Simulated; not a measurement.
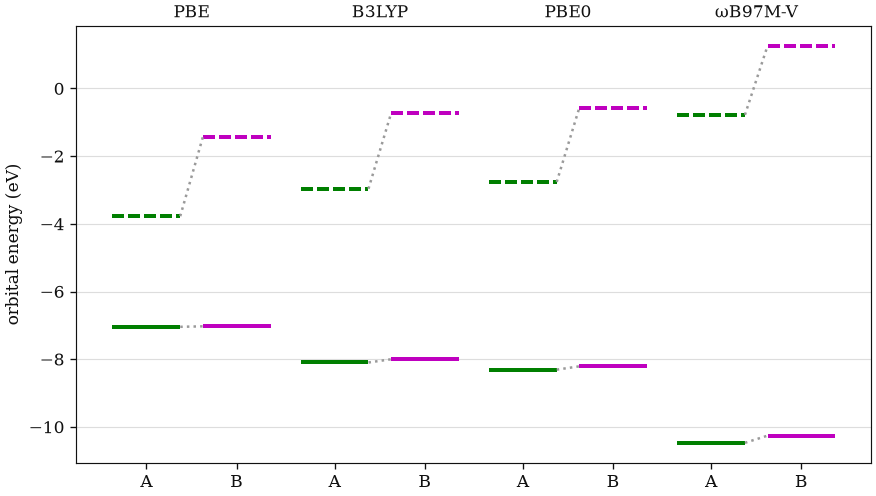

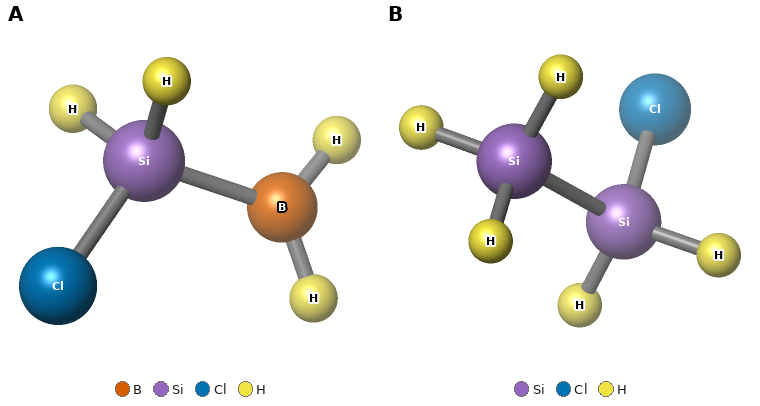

One change: A, BSiH₄Cl (SMILES B[SiH2]Cl), becomes B, Si₂H₅Cl (SMILES [SiH3][SiH2]Cl). BH₂ on Si is replaced by SiH₃. HOMO (solid) and LUMO (dashed) computed in def2-TZVPP at PBE0-D4/def2-TZVP geometries, both minima by their frequencies, gas phase. Empty levels above zero depend strongly on the basis.

> What does the change do to HOMO and LUMO?

PBE: the HOMO hardly moves, the LUMO rises by 2.34 eV, and the separation goes from 3.27 to 5.59 eV. B3LYP: the HOMO rises by 0.10 eV, the LUMO rises by 2.23 eV, and the separation goes from 5.13 to 7.27 eV. PBE0: the HOMO rises by 0.10 eV, the LUMO rises by 2.19 eV, and the separation goes from 5.55 to 7.64 eV. ωB97M-V: the HOMO rises by 0.21 eV, the LUMO rises by 2.04 eV, and the separation goes from 9.69 to 11.52 eV.

> Do the functionals agree on the effect?

They agree on the direction for both levels; the HOMO shift lies between 0.01 and 0.21 eV and the LUMO shift between 2.04 and 2.34 eV, while the separations themselves differ by up to 6.4 eV between functionals.
